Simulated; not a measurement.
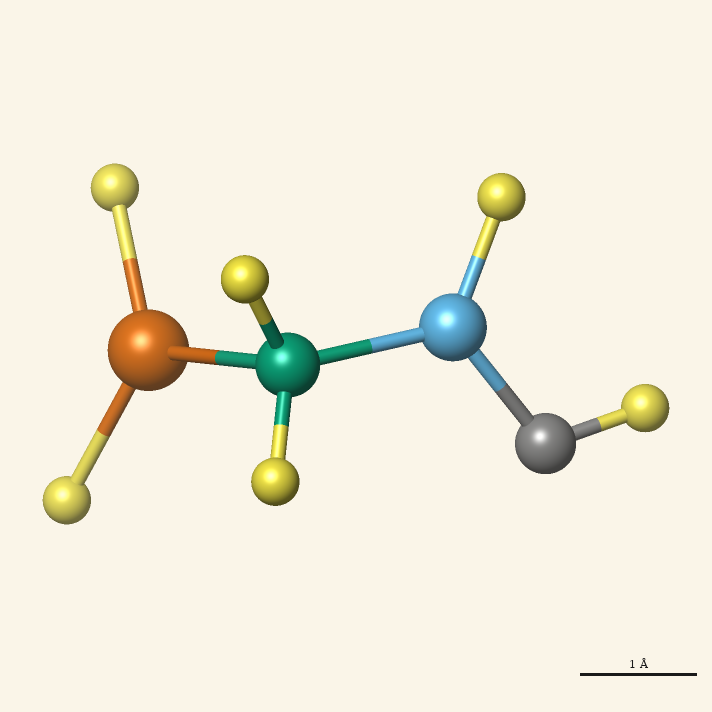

Colours: oxygen grey, boron blue, carbon teal, aluminium orange, hydrogen yellow.

The computed structure is the end point of a PBE0-D4/def2-TZVP optimisation.

Identify the structure.

Formula CH₆AlBO. Its SMILES string is `OB[CH2][AlH2]`. Among its groups: B–H bond. The point group is C1. Coordination: 1 O bent; 1 B trigonal planar; 1 C tetrahedral; 1 Al trigonal planar.

The parts below concern this one geometry. Atoms keep their numbers from picture to picture.

Shape

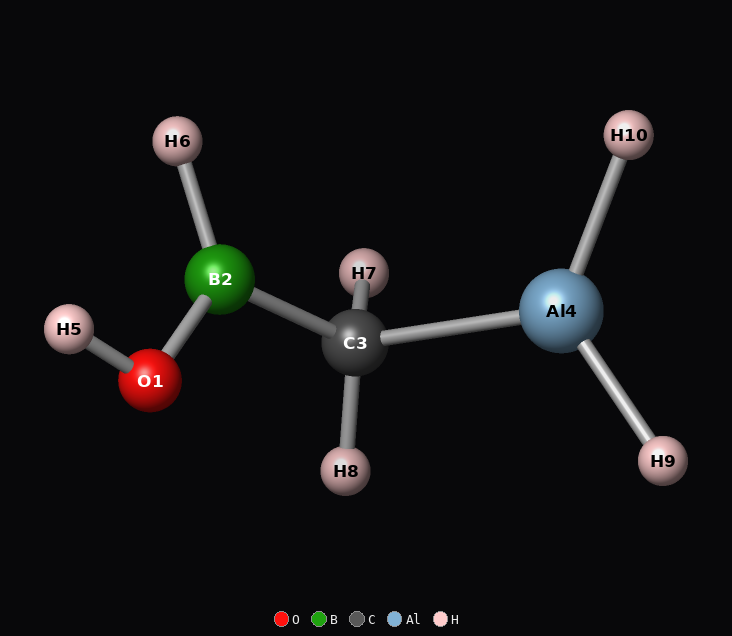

The atoms are numbered.

Give these bond angles: B2–O1–H5, O1–B2–C3, O1–B2–H6, C3–B2–H6, B2–C3–Al4, B2–C3–H7, B2–C3–H8, Al4–C3–H7, Al4–C3–H8, C3–Al4–H9, C3–Al4–H10.

```csv
angle,degrees
B2–O1–H5,112.9
O1–B2–C3,119.2
O1–B2–H6,118.6
C3–B2–H6,122.1
B2–C3–Al4,109.3
B2–C3–H7,111.3
B2–C3–H8,113.3
Al4–C3–H7,104.9
Al4–C3–H8,106.6
C3–Al4–H9,120.1
C3–Al4–H10,120.1
```

Vibrations

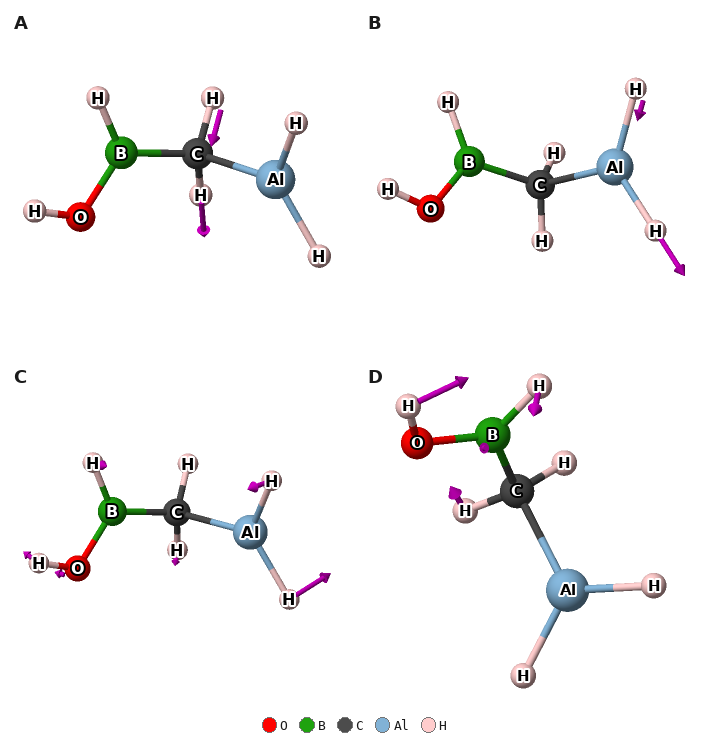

4 normal modes of one molecule or complex, as arrows. Harmonic vibrations computed with RKS PBE0-D4/def2-TZVP at a stationary point of the same level.

Question: Match the panels to the wavenumbers 66 cm⁻¹, 950 cm⁻¹, 1923 cm⁻¹, 3126 cm⁻¹.

Answer: A: 3126 cm⁻¹, out-of-phase stretching of 2 C–H bonds
B: 1923 cm⁻¹, out-of-phase stretching of 2 Al–H bonds
C: 66 cm⁻¹, a torsion or out-of-plane motion in which bond lengths and bond angles hardly change
D: 950 cm⁻¹

Levels of theory compared

Program: an electronic-structure code.

At this fixed geometry, give dipole (D), HOMO–LUMO gap (eV) at these levels: B3LYP-D4/def2-TZVPP; PBE-D4/def2-TZVPP; r2SCAN-D4/def2-TZVPP; ωB97M-V/def2-TZVPP.

| level | dipole (D) | HOMO–LUMO gap (eV) |
| --- | --- | --- |
| B3LYP-D4/def2-TZVPP | 0.98 | 6.02 |
| PBE-D4/def2-TZVPP | 0.95 | 4.43 |
| r2SCAN-D4/def2-TZVPP | 0.96 | 5.02 |
| ωB97M-V/def2-TZVPP | 0.99 | 10.27 |

Charges

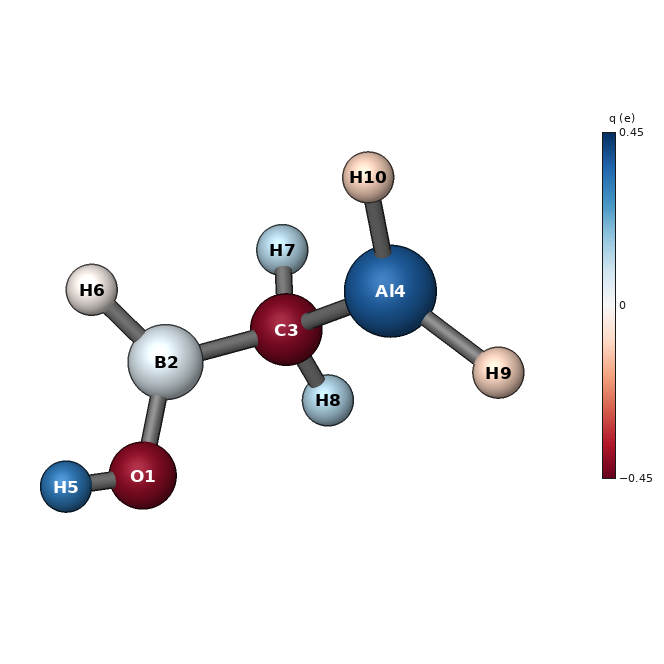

Atoms are coloured by their Mulliken charges. Level of theory: RKS PBE0-D4/def2-TZVP.

Question: Which atom carries the highest charge (most positive or least negative)?

Answer: Al4 (0.37 e).

Question: And the lowest?

Answer: C3 (−0.41 e).

List the Mulliken charges.

```csv
atom,value (e)
O1,−0.40
B2,0.06
C3,−0.41
Al4,0.37
H5,0.33
H6,−0.02
H7,0.13
H8,0.14
H9,−0.10
H10,−0.10
```

Mulliken values depend strongly on the basis set and can even reverse the polarity of a bond.

Wall time of the runs with 10 atoms in the input: PBE-D4/def2-TZVPP single point, 3.5 s; B3LYP-D4/def2-TZVPP single point, 6 s; r2SCAN-D4/def2-TZVPP single point, 7 s; wB97M-V/def2-TZVPP single point, 15 s; PBE0-D4/def2-TZVP relaxation, 91 s; PBE0-D4/def2-TZVP vibrational analysis, 2.6 min. They ran on 2 threads of Arm Neoverse V1. Launch command: `dft run in.yaml --threads 2 --pin off --events-out ev --progress --plain --max-ram 4352MiB`. The times give a sense of scale, and aren't a controlled comparison. The hosts were shared with other jobs. The program was a development build.
